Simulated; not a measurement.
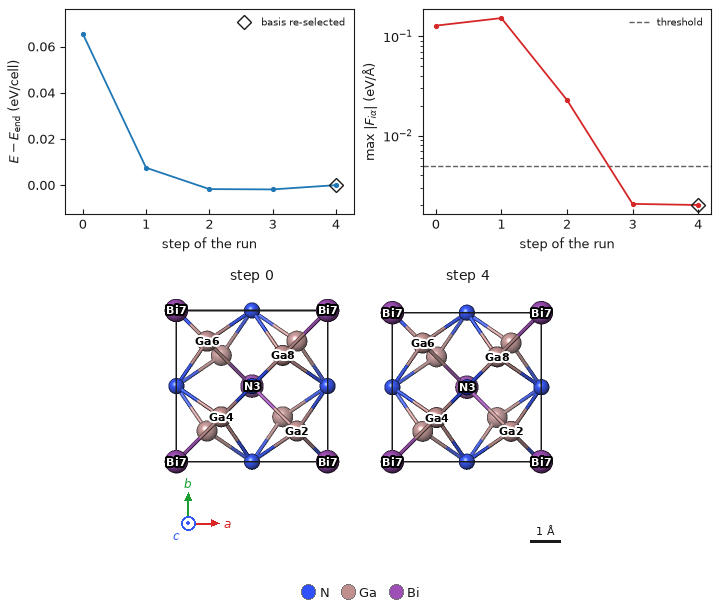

First and last geometry of a relaxation of solid Ga₄BiN₃ (a generated structure, set up in I-42m), with the history of the run. The picture is a ball-and-stick view of the conventional cell (2 times the calculation's cell), seen along the c axis. Lengths and directions refer to the drawn axes.

These are results of DFT, r2SCAN, plane waves, PAW, not measurements. (plane-wave cutoff 500 eV; k-point mesh 6 × 6 × 6; occupations fermi dirac; smearing width 0.02 eV; no spin polarisation; cell and atoms relaxed; force threshold 0.005 eV/Å)

> Did the run converge, and what did it change?

It converged. After 3 accepted moves (4 points after the start) the energy has fallen by 65.6 meV per cell of the calculation. The largest force component goes from 0.13 to 0.002 eV/Å. Pressure: −4.27 GPa at the start and −0.02 GPa at the end. The SCF was repeated once at an unchanged geometry on a basis and grid sized afresh for the cell, which shifted the energy by 1.8 meV per cell of the calculation at most. The largest moves relative to the cell, 0.007 Å, are those of Ga atoms. N and Bi stay in place. Cell: a = b 5.120 → 5.045 Å (−1.5 %), c 9.585 → 9.522 Å (−0.7 %). Volume −3.5 %. Near-neighbour distances that change, for instance: Bi–Ga 2.557 → 2.519 Å, Ga–N 2.103 → 2.077 Å, Ga–N 2.017 → 1.997 Å. The space group stays I-42m (No. 121).

```csv
step,"E − E(0), meV/atom","largest force component, eV/Å","pressure, GPa","volume, Å³/atom",note
0,0.00,0.1284,-4.27,15.704,
1,-7.25,0.1530,-0.25,15.208,
2,-8.41,0.0229,0.06,15.136,
3,-8.43,0.0021,-0.01,15.147,
4,-8.20,0.0020,-0.02,15.147,"same geometry, new basis"
```

The r2SCAN relaxation behind this (8 atoms in its input) took 52 s on 2 threads of AMD EPYC 7R13 (Zen 3), with a peak memory of 0.96 GiB. The command was `dft run input.yaml --threads 2 --pin off --max-ram 29491MiB --backend cpu --events-out ev --progress --plain --runs-dir out`. The host was shared with other jobs. The program was a development build.
